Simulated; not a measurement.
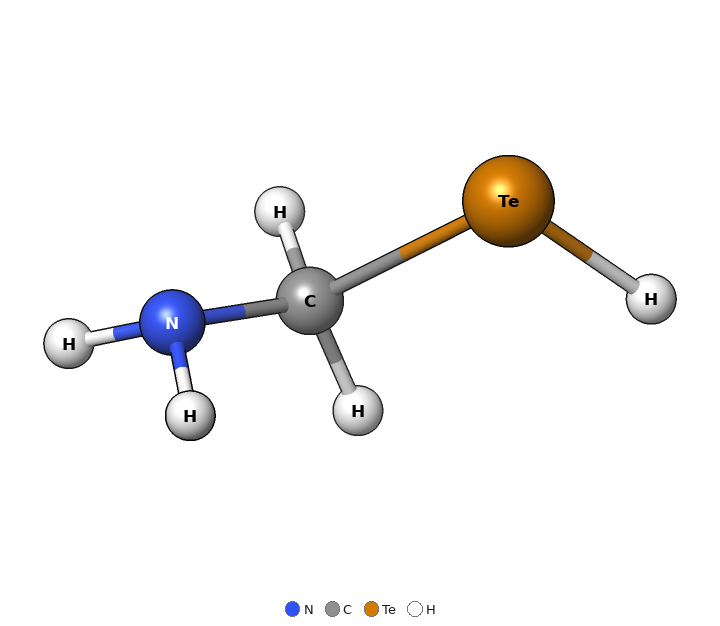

The structure as it stands in the input.

Input:

```yaml
crystal:
  periodic: [false, false, false]
  atoms:
    - {symbol: N, position_ang: [-0.537245, 0.924653, -0.715926]}
    - {symbol: C, position_ang: [0.303273, 0.175917, 0.179880]}
    - {symbol: Te, position_ang: [-0.922786, -1.335835, 1.133952]}
    - {symbol: H, position_ang: [-0.797279, 0.378114, -1.526304]}
    - {symbol: H, position_ang: [-0.081983, 1.773736, -1.026756]}
    - {symbol: H, position_ang: [0.674976, 0.833050, 0.964038]}
    - {symbol: H, position_ang: [1.148095, -0.356751, -0.268722]}
    - {symbol: H, position_ang: [0.305250, -2.449984, 1.204039]}
basis:
  gaussian: {orbitals: def2-SVP}
hamiltonian: {xc: {name: PBE}}
correlation: {method: rpa}
md: {timestep: 1 fs, n_steps: 50, ensemble: nvt_nose_hoover, temperature: 300, initial_velocities: maxwell_boltzmann, seed: 669}
```

It was started with:

```sh
dft run in.yaml --threads 2 --pin off --events-out ev --progress --plain --max-ram 4352MiB
```

Result:

```
Error: forces are implemented only for Hartree–Fock and Kohn–Sham states of molecules, for MP2, coupled cluster and FCI on these and for active spaces without a correction or with SC-NEVPT2: ask for no forces
```

The input was rejected before any iteration.

Run time: the run behind this (8 atoms in its input) lasted 0.05 s of wall time on 2 threads of Arm Neoverse V1. The host was shared, and the program was a development build.
